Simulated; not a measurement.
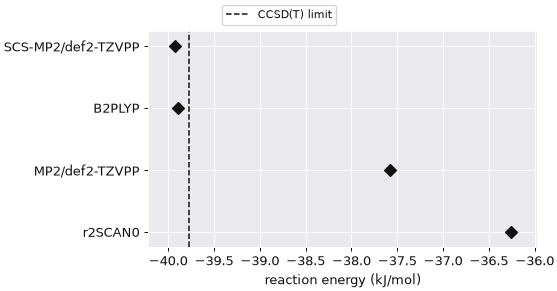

Electronic reaction energy of AlBH₄S (B[S][AlH2]) + CH₇BN₂ (CNBN) → CH₈B₂N₂ (BNBNC) + AlH₃S ([AlH2][SH]) (SMILES in brackets) at several levels (functionals in def2-TZVPP unless a basis is named), isolated molecules at PBE0-D4 triple-zeta geometries, minima by their frequencies, no zero-point or thermal terms. The line is frozen-core CCSD(T) at the basis limit (MP2 extrapolated from triple and quadruple zeta, plus CCSD(T) less MP2 in a smaller set). B2PLYP holds a correlation term that converges slowly with the basis, so part of the distance to the limit is basis error. No dispersion term is added to B2PLYP. The distance of SCS-MP2/def2-TZVPP and MP2/def2-TZVPP to the limit includes basis error.

**What range do the values span, the line included?**

From −39.9 kJ/mol (SCS-MP2/def2-TZVPP) to −36.3 kJ/mol (r2SCAN0).

**What do zero-point energy and temperature add?**

Zero-point change −0.9 kJ/mol; at 298.15 K and 1 bar the CCSD(T) limit plus thermal terms gives an enthalpy of reaction of −42.3 and a free energy of −38.1 kJ/mol (harmonic PBE0-D4 modes, ideal gas).

Note: one conformer of each flexible molecule.
